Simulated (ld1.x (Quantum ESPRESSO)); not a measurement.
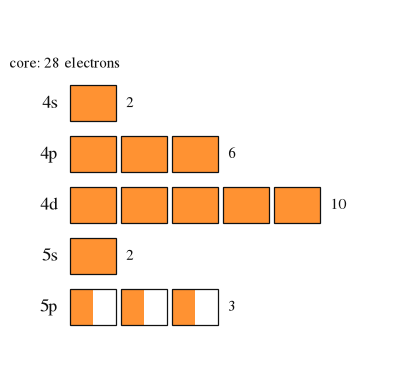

Figure 1. The valence shells of the reference configuration: a box for each of the 2l + 1 orbitals, shaded by the share of the shell that is filled, with the electron count at the right.

## Sb: pseudopotential generation

Antimony (Sb, Z = 51), core [Ar] 3d10, reference valence 4s2 4p6 4d10 5s2 5p3, valence charge 23. Level asked for: PAW potential, LDA (PZ), scalar-relativistic, made with ld1.x (Quantum ESPRESSO) 7.5.

**Input file**
```
 &input
   title='Sb', zed=51., rel=1, dft='PZ', iswitch=3,
   config='[Kr] 4d10 5s2 5p3',
   nld=3, rlderiv=1.80, eminld=-13.0, emaxld=5.0, deld=0.04
 /
 &inputp
   pseudotype=3, lpaw=.true., tm=.true., lloc=-1, rcloc=0.90,
   nlcc=.true., new_core_ps=.true., rcore=0.75,
   which_augfun='PSQ', rmatch_augfun_nc=.true.,
   file_pseudopw='Sb.UPF', file_wfcaegen='ae.wfc', file_wfcncgen='nc.wfc', file_beta='beta', file_chi='chi', file_wfcusgen='us.wfc'
 /
6
4S  1  0   2.00   0.00  1.00  1.15  0.0
5S  2  0   2.00   0.00  1.00  1.15  0.0
4P  2  1   6.00   0.00  1.35  1.65  0.0
5P  3  1   3.00   0.00  1.35  1.65  0.0
4D  3  2  10.00   0.00  1.00  1.35  0.0
4D  3  2   0.00   0.05  1.00  1.35  0.0
 &test
   configts(1)='4s2 4p6 4d10 5s2 5p3'
 /
```

Launched with:
```bash
ld1.x < Sb.in > Sb.out
```

**The program's output**
```
     Program LD1 v.7.5
     --------------------------- All-electron run ----------------------------

     Sb
     scalar relativistic calculation

     atomic number is 51.00
     dft =PZ   lsd =0 sic =0 latt =0  beta=0.20 tr2=1.0E-14
     Exchange-correlation= PZ
                           (   1   1   0   0   0   0   0)
     mesh =1243 r(mesh) =  98.80758 a.u. xmin = -7.00 dx = 0.01250
     1 Ry =  13.60569312 eV, c = 137.03599908

     n l     nl                  e(Ry)          e(Ha)          e(eV)
     1 0     1S 1( 2.00)     -2224.8649     -1112.4325    -30270.8293
     2 0     2S 1( 2.00)      -338.6284      -169.3142     -4607.2746
     2 1     2P 1( 6.00)      -304.1831      -152.0916     -4138.6221
     3 0     3S 1( 2.00)       -66.3504       -33.1752      -902.7430
     3 1     3P 1( 6.00)       -55.1211       -27.5606      -749.9614
     4 0     4S 1( 2.00)       -10.9139        -5.4569      -148.4905
     4 1     4P 1( 6.00)        -7.4675        -3.7337      -101.6004
     3 2     3D 1(10.00)       -37.9345       -18.9673      -516.1256
     4 2     4D 1(10.00)        -2.4660        -1.2330       -33.5520
     5 0     5S 1( 2.00)        -0.9620        -0.4810       -13.0887
     5 1     5P 1( 3.00)        -0.3674        -0.1837        -4.9986

     final scf error:  8.4E-15 reached in  36 iterations

     Etot =  -12951.934048 Ry,   -6475.967024 Ha, -176220.040001 eV

     Ekin =   13543.041591 Ry,    6771.520796 Ha,  184262.467844 eV
     Encl =  -31335.967830 Ry,  -15667.983915 Ha, -426347.562012 eV
     Eh   =    5170.137657 Ry,    2585.068829 Ha,   70343.306368 eV
     Exc  =    -329.145466 Ry,    -164.572733 Ha,   -4478.252201 eV

     normalization and overlap integrals

     s(1S/1S) =  1.000000  <r> =   0.0284  <r2> =    0.0011  r(max) =   0.0184
     s(2S/2S) =  1.000000  <r> =   0.1227  <r2> =    0.0178  r(max) =   0.1034
     s(2P/2P) =  1.000000  <r> =   0.1072  <r2> =    0.0140  r(max) =   0.0826
     s(3S/3S) =  1.000000  <r> =   0.3311  <r2> =    0.1253  r(max) =   0.2991
     s(3P/3P) =  1.000000  <r> =   0.3292  <r2> =    0.1257  r(max) =   0.2954
     s(4S/4S) =  1.000000  <r> =   0.7907  <r2> =    0.7075  r(max) =   0.7266
     s(4P/4P) =  1.000000  <r> =   0.8524  <r2> =    0.8302  r(max) =   0.7639
     s(3D/3D) =  1.000000  <r> =   0.3056  <r2> =    0.1108  r(max) =   0.2449
     s(4D/4D) =  1.000000  <r> =   1.0318  <r2> =    1.2597  r(max) =   0.8442
     s(5S/5S) =  1.000000  <r> =   2.2156  <r2> =    5.5952  r(max) =   1.8789
     s(5P/5P) =  1.000000  <r> =   2.9038  <r2> =    9.8247  r(max) =   2.3237

     ------------------------ End of All-electron run ------------------------

     --------------------- Generating PAW atomic setup --------------------

      Generating local potential from pseudized AE potential:
      Matching radius rcloc =   0.9000

      Local pseudo, rcloc= 0.899 Estimated cut-off energy=    30.70 Ry

      Computing core charge for nlcc:

       r > 0.75 : true rho core
      Core charge pseudized with two Bessel functions
      Integrated core pseudo-charge :   4.92
      Wfc-us  4S rcutus= 1.154  Estimated cut-off energy=    40.40 Ry
      Wfc-us  5S rcutus= 1.154  Estimated cut-off energy=    79.02 Ry
      Wfc-us  4P rcutus= 1.638  Estimated cut-off energy=    33.13 Ry
      Wfc-us  5P rcutus= 1.638  Estimated cut-off energy=    25.27 Ry
      Wfc-us  4D rcutus= 1.341  Estimated cut-off energy=    65.43 Ry
      Wfc-us  4D rcutus= 1.341  Estimated cut-off energy=    88.49 Ry

     Required augmentation: PSQ   radius:    1.650000

     Q pseudized with Bessel functions
     Expected ecutrho=     409.4369 due to l1=  2   l2=  2

 %%%%%%%%%%%%%%%%%%%%%%%%%%%%%%%%%%%%%%%%%%%%%%%%%%%%%%%%%%%%%%%%%%%%%%%%%%%%%%
     Error in routine new_paw_hamiltonian (1):
     negative rho
 %%%%%%%%%%%%%%%%%%%%%%%%%%%%%%%%%%%%%%%%%%%%%%%%%%%%%%%%%%%%%%%%%%%%%%%%%%%%%%

     stopping ...
```

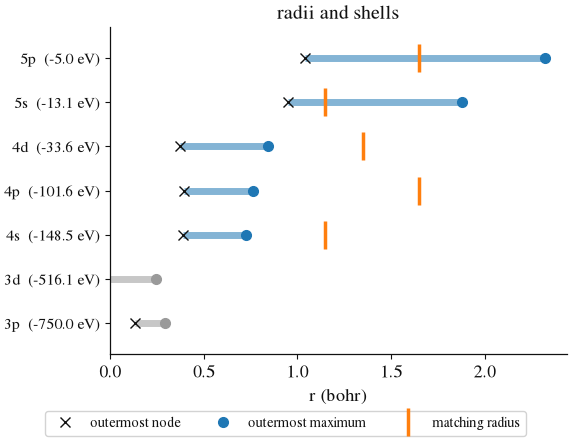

Figure 2. Outer shells of the all-electron reference atom: each bar runs from the outermost node (or the nucleus) to the outermost maximum of u(r); the tick is the radius chosen for the pseudo-wave. Shells without a tick have no pseudo-wave of their own. Levels, nodes and maxima are from ld1.x, scalar-relativistic.

- Radii against the shells: 4s: 1.15 bohr, outside the maximum; 4p: 1.65 bohr, outside the maximum; 4d: 1.35 bohr, outside the maximum; 5s: 1.15 bohr, between node and maximum; 5p: 1.65 bohr, between node and maximum.

**Outcome**

| quantity | value |
| --- | --- |
| outcome | ended with an error |
| hardware | 1 CPU thread, shared host |

**What went wrong**

The generator stopped with the message “new_paw_hamiltonian: negative rho”. In words: the spherical valence density built from the smooth waves and the augmentation charge turned negative at some radius.

Timing: the calculation behind this lasted 0.23 s of wall time on one thread (processor not recorded).
